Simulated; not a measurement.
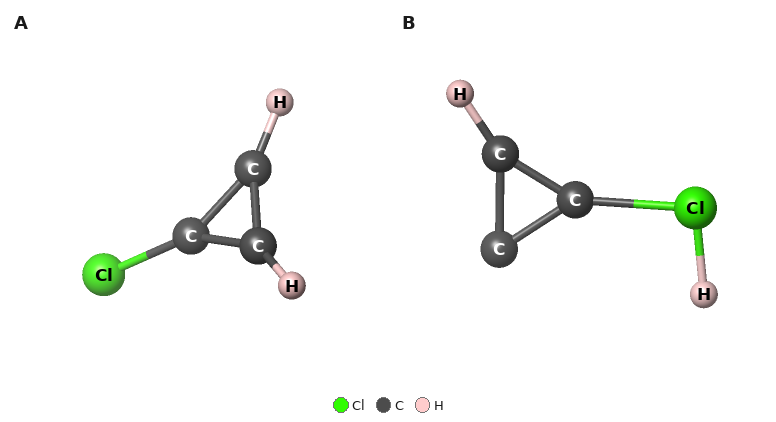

2 stationary structures of one formula. State: charge +1, singlet. Geometries: PBE-D4/def2-SVP. Electronic energies: PBE-D4/def2-SVP, without zero-point energy. No frequency run is at hand to confirm each as a minimum.

Which structure is the most stable?

Answer. A is lowest (C2v); B lies 4.076 eV above it (Cs).

Of two timed runs behind this (inputs of 6 atoms), the shorter took 5.5 s of wall time and the longer 11 s, on 2 threads of Arm Neoverse V2. The hosts were shared, and the program was a development build.
